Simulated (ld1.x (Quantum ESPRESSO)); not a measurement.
# Pseudopotential generation for iodine: TM, PBE

Task: generate the file, and judge it by its errors in other configurations, its logarithmic derivatives, its ghosts and its cutoff.

Method: ld1.x (Quantum ESPRESSO) 7.5, PBE, scalar-relativistic.

**1. Starting point**

The settings as typed:

```
element                 : iodine (I, Z = 53)
type                    : norm-conserving Troullier–Martins (Kleinman–Bylander form)
frozen core             : [Kr]
valence charge          : 17
reference configuration : 4d10 5s2 5p5
partial waves           : 5s (bound): rc 1.30 bohr; 5p (bound): rc 2.10 bohr; 4d (bound): rc 1.10 bohr
local potential         : the d channel
core correction         : a·sin(br)/r model core, default radius (core density twice the valence density)
```

An earlier all-electron run gives the scale for the radii.

All-electron outer shells of the reference configuration (PBE, scalar-relativistic, ld1.x):

```json
{"shell": "4s", "level (eV)": "-180.60", "outermost node (bohr)": "0.37", "outermost maximum (bohr)": "0.68"}
{"shell": "4p", "level (eV)": "-127.57", "outermost node (bohr)": "0.37", "outermost maximum (bohr)": "0.72"}
{"shell": "4d", "level (eV)": "-50.28", "outermost node (bohr)": "0.35", "outermost maximum (bohr)": "0.78"}
{"shell": "5s", "level (eV)": "-17.41", "outermost node (bohr)": "0.88", "outermost maximum (bohr)": "1.70"}
{"shell": "5p", "level (eV)": "-7.09", "outermost node (bohr)": "0.96", "outermost maximum (bohr)": "2.02"}
```

**2. The generation run**

The input, I.in:

```
 &input
   title='I', zed=53., rel=1, dft='PBE', iswitch=3,
   config='[Kr] 4d10 5s2 5p5',
   nld=3, rlderiv=2.30, eminld=-6.0, emaxld=5.0, deld=0.02
 /
 &inputp
   pseudotype=2, tm=.true., lloc=2,
   nlcc=.true.,
   file_pseudopw='I.UPF', file_wfcaegen='ae.wfc', file_wfcncgen='nc.wfc', file_beta='beta', file_chi='chi'
 /
3
5S  1  0   2.00   0.00  1.30  1.30  0.0
5P  2  1   5.00   0.00  2.10  2.10  0.0
4D  3  2  10.00   0.00  1.10  1.10  0.0
 &test
   configts(1)='4d10 5s2 5p5'
 /
```

On the command line:

```console
$ ld1.x < I.in > I.out
```

The output, I.out (without the banner and most projector matrices):

```text
     Program LD1 v.7.5
     --------------------------- All-electron run ----------------------------

     I
     scalar relativistic calculation

     atomic number is 53.00
     dft =PBE   lsd =0 sic =0 latt =0  beta=0.20 tr2=1.0E-14
     Exchange-correlation= PBE
                           (   1   4   3   4   0   0   0)
     mesh =1247 r(mesh) =  99.95380 a.u. xmin = -7.00 dx = 0.01250
     1 Ry =  13.60569312 eV, c = 137.03599908

     n l     nl                  e(Ry)          e(Ha)          e(eV)
     1 0     1S 1( 2.00)     -2424.3583     -1212.1792    -32985.0753
     2 0     2S 1( 2.00)      -374.5694      -187.2847     -5096.2757
     2 1     2P 1( 6.00)      -336.1798      -168.0899     -4573.9590
     3 0     3S 1( 2.00)       -75.5998       -37.7999     -1028.5883
     3 1     3P 1( 6.00)       -63.1611       -31.5805      -859.3504
     4 0     4S 1( 2.00)       -13.2735        -6.6367      -180.5947
     4 1     4P 1( 6.00)        -9.3762        -4.6881      -127.5694
     3 2     3D 1(10.00)       -44.5378       -22.2689      -605.9680
     4 2     4D 1(10.00)        -3.6954        -1.8477       -50.2791
     5 0     5S 1( 2.00)        -1.2794        -0.6397       -17.4072
     5 1     5P 1( 5.00)        -0.5208        -0.2604        -7.0858

     final scf error:  6.9E-15 reached in  24 iterations

     Etot =  -14232.800439 Ry,   -7116.400219 Ha, -193647.115053 eV

     Ekin =   14939.887313 Ry,    7469.943657 Ha,  203267.522078 eV
     Encl =  -34438.631382 Ry,  -17219.315691 Ha, -468561.450163 eV
     Eh   =    5627.968328 Ry,    2813.984164 Ha,   76572.409982 eV
     Exc  =    -362.024698 Ry,    -181.012349 Ha,   -4925.596949 eV

     normalization and overlap integrals

     s(1S/1S) =  1.000000  <r> =   0.0272  <r2> =    0.0010  r(max) =   0.0175
     s(2S/2S) =  1.000000  <r> =   0.1172  <r2> =    0.0162  r(max) =   0.0995
     s(2P/2P) =  1.000000  <r> =   0.1025  <r2> =    0.0128  r(max) =   0.0794
     s(3S/3S) =  1.000000  <r> =   0.3141  <r2> =    0.1127  r(max) =   0.2843
     s(3P/3P) =  1.000000  <r> =   0.3121  <r2> =    0.1130  r(max) =   0.2807
     s(4S/4S) =  1.000000  <r> =   0.7400  <r2> =    0.6185  r(max) =   0.6820
     s(4P/4P) =  1.000000  <r> =   0.7920  <r2> =    0.7147  r(max) =   0.7169
     s(3D/3D) =  1.000000  <r> =   0.2886  <r2> =    0.0986  r(max) =   0.2327
     s(4D/4D) =  1.000000  <r> =   0.9213  <r2> =    0.9944  r(max) =   0.7825
     s(5S/5S) =  1.000000  <r> =   1.9657  <r2> =    4.3827  r(max) =   1.6984
     s(5P/5P) =  1.000000  <r> =   2.4752  <r2> =    7.0926  r(max) =   2.0233

     ------------------------ End of All-electron run ------------------------

     --------------------- Generating NC pseudopotential ---------------------

      Generating local pot.: lloc=2, matching radius rcloc =   1.1000

      Computing core charge for nlcc:

       r > 0.56 : true rho core
       r < 0.56 : rho core = a sin(br)/r    a=  36.37  b=   3.92

      Integrated core pseudo-charge :  12.13

      Wfc   5S  rcut= 1.290  Using Troullier-Martins method

      Wfc   5P  rcut= 2.074  Using Troullier-Martins method

     ------------------- End of pseudopotential generation -------------------

     [... the all-electron block is printed once more ...]


     Computing logarithmic derivative in   2.30707
     Computing logarithmic derivative in   2.30707
     Computing the partial wave expansion
     R is outside the sphere for l=    0 j= 0.00
     R is outside the sphere for l=    1 j= 0.00
       no projector for channel:   2

     ---------------------- Testing the pseudopotential ----------------------

     I
     scalar relativistic calculation

     atomic number is 53.00   valence charge is 17.00
     dft =PBE   lsd =0 sic =0 latt =0  beta=0.20 tr2=1.0E-14
     mesh =1247 r(mesh) =  99.95380 xmin = -7.00 dx = 0.01250

     n l     nl             e AE (Ry)        e PS (Ry)    De AE-PS (Ry)
     3 2     4D   1(10.00)       -3.69545       -3.69550        0.00006
     1 0     5S   1( 2.00)       -1.27940       -1.27938       -0.00002
     2 1     5P   1( 5.00)       -0.52079       -0.52080        0.00000

     eps = 7.0E-15  iter = 12

     Etot =  -14232.800439 Ry,   -7116.400219 Ha, -193647.115053 eV
     Etotps =  -250.473229 Ry,    -125.236614 Ha,   -3407.861886 eV

     Ekin =     144.236939 Ry,      72.118469 Ha,    1962.443525 eV
     Encl =    -527.346570 Ry,    -263.673285 Ha,   -7174.915605 eV
     Ehrt =     183.874792 Ry,      91.937396 Ha,    2501.743990 eV
     Ecxc =     -58.715658 Ry,     -29.357829 Ha,    -798.867223 eV
     (Ecc =     -28.429537 Ry,     -14.214769 Ha,    -386.803557 eV)
     Epseu=       7.477269 Ry,       3.738635 Ha,     101.733428 eV

     ---------------------- End of pseudopotential test ----------------------
```

It took 2 s on 1 thread of Intel Xeon 6975P-C, shared host. (Generation and the later configuration tests together.)

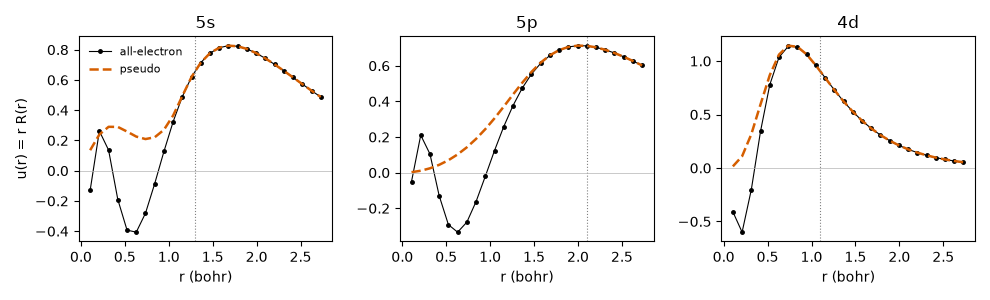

All-electron and pseudo partial waves (5s, 5p, 4d), with the matching radii dotted. The curves join 26 sampled radii, too few to resolve the innermost nodes.

**3. Configuration tests**

The input, I.test.in:

```
 &input
   title='I', zed=53., rel=1, dft='PBE', iswitch=2,
   config='[Kr] 4d10 5s2 5p5'
 /
 &test
   file_pseudo='I.UPF', nconf=8,
   configts(1)='4d10 5s2 5p5',
   configts(2)='4d10 5s2 5p4',
   configts(3)='4d10 5s2 5p3',
   configts(4)='4d10 5s2 5p2',
   configts(5)='4d9 5s2 5p6',
   configts(6)='4d10 5s2 5p5.3',
   configts(7)='4d10 5s1 5p5',
   configts(8)='4d9 5s2 5p5'
 /
```

On the command line:

```console
$ ld1.x < I.test.in > I.test.out
```

I.test.out, the pseudopotential blocks:

```text
     ---------------------- Testing the pseudopotential ----------------------

     I
     scalar relativistic calculation

     atomic number is 53.00   valence charge is 17.00
     dft =PBE   lsd =0 sic =0 latt =0  beta=0.20 tr2=1.0E-14
     mesh =1247 r(mesh) =  99.95380 xmin = -7.00 dx = 0.01250

     n l     nl             e AE (Ry)        e PS (Ry)    De AE-PS (Ry)
     3 2     4D   1(10.00)       -3.69545       -3.69550        0.00006
     1 0     5S   1( 2.00)       -1.27940       -1.27938       -0.00002
     2 1     5P   1( 5.00)       -0.52079       -0.52080        0.00000

     eps = 3.3E-15  iter = 12

     Etot =  -14232.800439 Ry,   -7116.400219 Ha, -193647.115053 eV
     Etotps =  -250.473229 Ry,    -125.236614 Ha,   -3407.861885 eV

     Ekin =     144.236939 Ry,      72.118469 Ha,    1962.443525 eV
     Encl =    -527.346570 Ry,    -263.673285 Ha,   -7174.915599 eV
     Ehrt =     183.874792 Ry,      91.937396 Ha,    2501.743986 eV
     Ecxc =     -58.715658 Ry,     -29.357829 Ha,    -798.867223 eV
     (Ecc =     -28.429537 Ry,     -14.214769 Ha,    -386.803557 eV)
     Epseu=       7.477269 Ry,       3.738634 Ha,     101.733425 eV

     ---------------------- End of pseudopotential test ----------------------

     ---------------------- Testing the pseudopotential ----------------------

     I
     [...]
     n l     nl             e AE (Ry)        e PS (Ry)    De AE-PS (Ry)
     3 2     4D   1(10.00)       -4.39627       -4.39103       -0.00525  !
     1 0     5S   1( 2.00)       -1.92933       -1.92858       -0.00075
     2 1     5P   1( 4.00)       -1.12812       -1.12793       -0.00019

     eps = 7.8E-15  iter = 22

     Etot =  -14231.982320 Ry,   -7115.991160 Ha, -193635.983973 eV
     Etotps =  -249.654961 Ry,    -124.827481 Ha,   -3396.728788 eV
     dEtot_ae =       0.818119 Ry
     dEtot_ps =       0.818268 Ry,   Delta E=      -0.000148 Ry

     [...]
     ---------------------- End of pseudopotential test ----------------------

     ---------------------- Testing the pseudopotential ----------------------

     I
     [...]
     n l     nl             e AE (Ry)        e PS (Ry)    De AE-PS (Ry)
     3 2     4D   1(10.00)       -5.18798       -5.17449       -0.01349  !
     1 0     5S   1( 2.00)       -2.64620       -2.64435       -0.00185
     2 1     5P   1( 3.00)       -1.79929       -1.79880       -0.00050

     eps = 4.0E-15  iter = 11

     Etot =  -14230.523651 Ry,   -7115.261826 Ha, -193616.137782 eV
     Etotps =  -248.196235 Ry,    -124.098117 Ha,   -3376.881806 eV
     dEtot_ae =       2.276787 Ry
     dEtot_ps =       2.276994 Ry,   Delta E=      -0.000206 Ry

     [...]
     ---------------------- End of pseudopotential test ----------------------

     ---------------------- Testing the pseudopotential ----------------------

     I
     [...]
     n l     nl             e AE (Ry)        e PS (Ry)    De AE-PS (Ry)
     3 2     4D   1(10.00)       -6.05451       -6.02984       -0.02466  !
     1 0     5S   1( 2.00)       -3.41498       -3.41174       -0.00325
     2 1     5P   1( 2.00)       -2.52054       -2.51972       -0.00082

     eps = 1.5E-15  iter = 14

     Etot =  -14228.368071 Ry,   -7114.184035 Ha, -193586.809613 eV
     Etotps =  -246.040724 Ry,    -123.020362 Ha,   -3347.554593 eV
     dEtot_ae =       4.432368 Ry
     dEtot_ps =       4.432504 Ry,   Delta E=      -0.000136 Ry

     [...]
     ---------------------- End of pseudopotential test ----------------------

     ---------------------- Testing the pseudopotential ----------------------

     I
     [...]
     n l     nl             e AE (Ry)        e PS (Ry)    De AE-PS (Ry)
     3 2     4D   1( 9.00)       -4.16832       -4.22935        0.06103  !
     1 0     5S   1( 2.00)       -1.41343       -1.42551        0.01208  !
     2 1     5P   1( 6.00)       -0.59878       -0.59451       -0.00428

     eps = 3.3E-15  iter = 21

     Etot =  -14229.429642 Ry,   -7114.714821 Ha, -193601.253019 eV
     Etotps =  -247.069755 Ry,    -123.534878 Ha,   -3361.555269 eV
     dEtot_ae =       3.370797 Ry
     dEtot_ps =       3.403474 Ry,   Delta E=      -0.032676 Ry

     [...]
     ---------------------- End of pseudopotential test ----------------------

     ---------------------- Testing the pseudopotential ----------------------

     I
     [...]
     n l     nl             e AE (Ry)        e PS (Ry)    De AE-PS (Ry)
     3 2     4D   1(10.00)       -3.50690       -3.50798        0.00108
     1 0     5S   1( 2.00)       -1.10122       -1.10134        0.00012
     2 1     5P   1( 5.30)       -0.35438       -0.35441        0.00003

     eps = 7.7E-15  iter = 17

     Etot =  -14232.931472 Ry,   -7116.465736 Ha, -193648.897846 eV
     Etotps =  -250.604296 Ry,    -125.302148 Ha,   -3409.645143 eV
     dEtot_ae =      -0.131033 Ry
     dEtot_ps =      -0.131067 Ry,   Delta E=       0.000034 Ry

     [...]
     ---------------------- End of pseudopotential test ----------------------

     ---------------------- Testing the pseudopotential ----------------------

     I
     [...]
     n l     nl             e AE (Ry)        e PS (Ry)    De AE-PS (Ry)
     3 2     4D   1(10.00)       -4.49403       -4.50334        0.00931  !
     1 0     5S   1( 1.00)       -1.98438       -1.98583        0.00145
     2 1     5P   1( 5.00)       -1.17158       -1.17087       -0.00070

     eps = 9.9E-15  iter = 18

     Etot =  -14231.175313 Ry,   -7115.587657 Ha, -193625.004094 eV
     Etotps =  -248.847134 Ry,    -124.423567 Ha,   -3385.737746 eV
     dEtot_ae =       1.625126 Ry
     dEtot_ps =       1.626094 Ry,   Delta E=      -0.000969 Ry

     [...]
     ---------------------- End of pseudopotential test ----------------------

     ---------------------- Testing the pseudopotential ----------------------

     I
     [...]
     n l     nl             e AE (Ry)        e PS (Ry)    De AE-PS (Ry)
     3 2     4D   1( 9.00)       -4.89422       -4.94607        0.05185  !
     1 0     5S   1( 2.00)       -2.08844       -2.09780        0.00936  !
     2 1     5P   1( 5.00)       -1.23376       -1.22651       -0.00725  !

     eps = 7.4E-15  iter = 21

     Etot =  -14228.519390 Ry,   -7114.259695 Ha, -193588.868419 eV
     Etotps =  -246.164983 Ry,    -123.082492 Ha,   -3349.245220 eV
     dEtot_ae =       4.281049 Ry
     dEtot_ps =       4.308245 Ry,   Delta E=      -0.027197 Ry

     [...]
     ---------------------- End of pseudopotential test ----------------------
```

Excitation and ionisation energies from 4d10 5s2 5p5, with the error of the potential.

| valence configuration | charge | ΔE all-electron (eV) | error AE − PS (meV) |
| --- | --- | --- | --- |
| 4d10 5s2 5p4 | +1 | 11.131 | -2.0 |
| 4d10 5s2 5p3 | +2 | 30.977 | -2.8 |
| 4d10 5s2 5p2 | +3 | 60.305 | -1.9 |
| 4d9 5s2 5p6 | 0 | 45.862 | -445 |
| 4d10 5s2 5p5.3 | -0.3 | -1.783 | +0.5 |
| 4d10 5s1 5p5 | +1 | 22.111 | -13 |
| 4d9 5s2 5p5 | +1 | 58.247 | -370 |

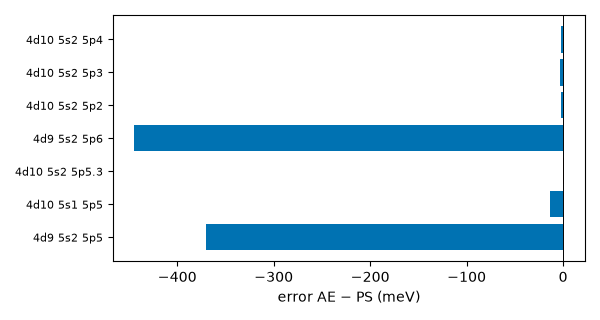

Error of the potential in each test configuration.

**4. Does it scatter like the atom?**

Taken from the files of the generation run. The phase is arctan(r·u′/u) with u = r·R, unwrapped, with energies in Ry. A pole is an energy at which the radial function vanishes at the test radius. The pseudo phase is shifted by a multiple of π to meet the all-electron one at the reference energy. Levels narrower than the energy grid can be missing from the poles. The last column is the largest difference on the grid between −1 and +1 Ry.

| channel | radius (bohr) | reference (Ry) | poles AE | poles PS | window around the reference with phases within 0.05 rad (Ry) | largest difference near zero (rad) |
| --- | --- | --- | --- | --- | --- | --- |
| s | 2.31 | -1.28 | 0.33 | 0.31 | below 3.1 | 0.004 |
| p | 2.31 | -0.52 | 1.91 | 1.85 | below 4.3 | 0.003 |
| d | 2.31 | -3.70 | -3.64, 4.64 | -3.64, 4.63 | the whole range | 0.002 |

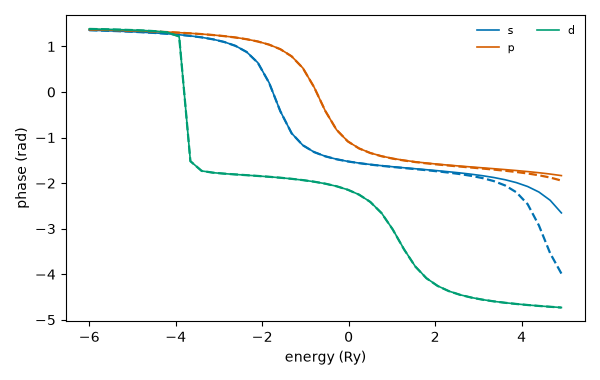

All-electron (solid) and pseudo (dashed) phases against energy.

**5. Plane-wave convergence, by spherical Bessel functions**

A separate test, outside the generator: the pseudo-atom's Hamiltonian at the reference potential is diagonalised in spherical Bessel functions j_l(qr) that vanish at 20 bohr, with q² up to the cutoff.

All-electron valence levels (Ry): 5s -1.2794, 5p -0.5208, 4d -3.6955. The lowest levels of each channel (Ry) by cutoff; the last column sums, over occupied levels, occupation times the distance from the level at 400 Ry. A positive value at high cutoff is not a bound level.

```csv
cutoff (Ry),s #1,s #2,p #1,p #2,d #1,f #1,Σ f·Δε (mRy)
8,-1.3434,-0.0360,-0.5111,0.0271,-0.1475,0.1154,35655.9
18,-3.0737,-0.2991,-0.5198,0.0270,-1.1385,0.1154,27535.7
30,-8.0343,-1.1108,-2.7634,-0.5201,-2.1597,0.1154,15698.0
50,-11.5855,-1.2721,-6.0627,-0.5208,-3.2931,0.1154,4039.0
80,-11.8979,-1.2740,-6.9390,-0.5208,-3.6488,0.1154,477.4
120,-11.9170,-1.2762,-7.0053,-0.5208,-3.6948,0.1154,13.5
140,-11.9191,-1.2778,-7.0054,-0.5208,-3.6953,0.1154,5.5
180,-11.9216,-1.2782,-7.0061,-0.5208,-3.6954,0.1154,3.7
230,-11.9261,-1.2792,-7.0066,-0.5208,-3.6955,0.1154,0.6
300,-11.9265,-1.2793,-7.0066,-0.5208,-3.6955,0.1154,0.1
400,-11.9267,-1.2793,-7.0066,-0.5208,-3.6955,0.1154,0.0
```

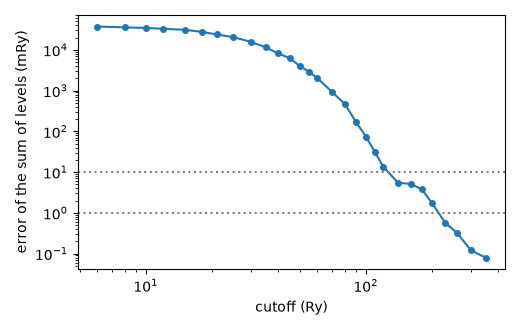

Occupation-weighted error of the valence levels against the cutoff; the dotted lines mark 10 and 1 mRy.

The sum stays within 10 mRy from 140 Ry and within 1 mRy from 230 Ry. The sum leaves out empty levels, which can need more. Ghost test: ghost states, bound below the all-electron valence or empty levels of the same l: s at -162.3 eV, p at -95.3 eV.

**6. Results**

| quantity | value |
| --- | --- |
| cutoffs for 10 and 1 mRy, occupied levels | 140 Ry and 230 Ry |
| bound ghosts | s at -162.27 eV, p at -95.33 eV |
| largest test error (AE − PS) | -445 meV, for 4d9 5s2 5p6 |
| largest phase difference near zero energy, channels read | 0.004 rad |

**Reading.** It has a bound ghost (s, p), a state that the atom doesn't have, and that rules the file out. The worst unpolarised test, 4d9 5s2 5p6, is off by 445 meV on 45.9 eV; by total energies transferability rates as poor. That test lies far up in energy; among those under 40 eV, nearer to bonding, the largest error is 13 meV. The potential is very hard: the looser tolerance needs 140 Ry. The slowest occupied level is 5s: taken alone it needs 200 Ry to come within 1 mRy, against 120 Ry for 4d. Near zero energy the phases of the channels with partial waves agree within 0.004 rad.
